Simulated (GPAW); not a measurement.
# Deformation density of FeCo

FeCo, cubic, space group Pm3̄m (No. 221); a = 2.845 Å. The map shows the electron density less that of free, spherical, neutral atoms set at the same places, in a plane through a Co atom and its nearest Fe neighbour. It comes from a PBE density from GPAW (a 450 eV cutoff and 8 × 8 × 8 k-points). The cell and the atoms were relaxed with PBE first. The run is spin-polarised and started ferromagnetic. Green marks more electrons than in the free atoms, pink fewer; grey discs hide the 0.65 Å about each nucleus in or near the plane.

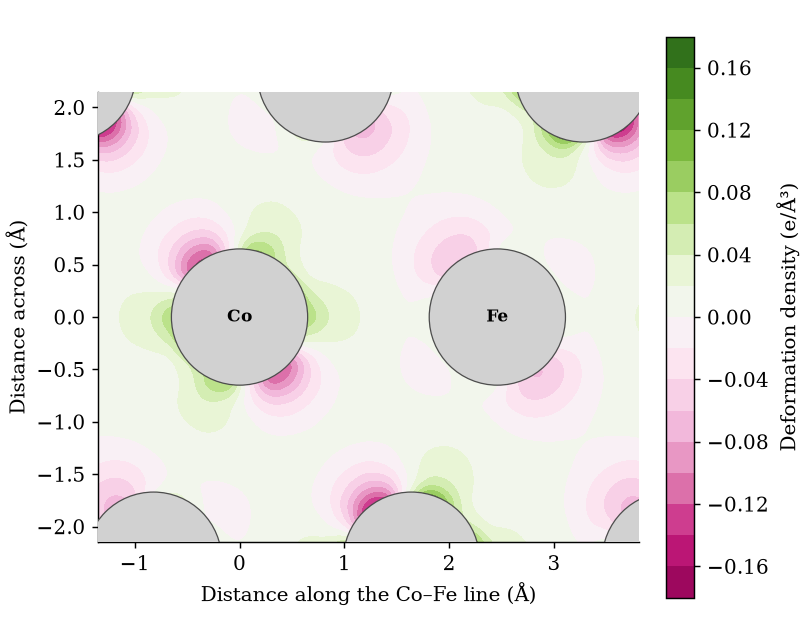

Co and Fe are 2.46 Å apart. Halfway between them the deformation density is 0.016 e/Å³. Counted over the region closer to an atom than to any other, the charges are Co −0.04 e and Fe +0.04 e (positive where electrons were lost). The structure is taken as given: this run doesn't tell whether it is the form that the compound takes at room conditions.

Values given without a source come from calculations.

Cost of the run (GPAW, SCF and density, PBE, spin-polarised, FeCo, 2 atoms, k-mesh 8×8×8, cutoff 450 eV): 8.7 s of wall time on 4 MPI ranks of Arm Neoverse V1, shared host.
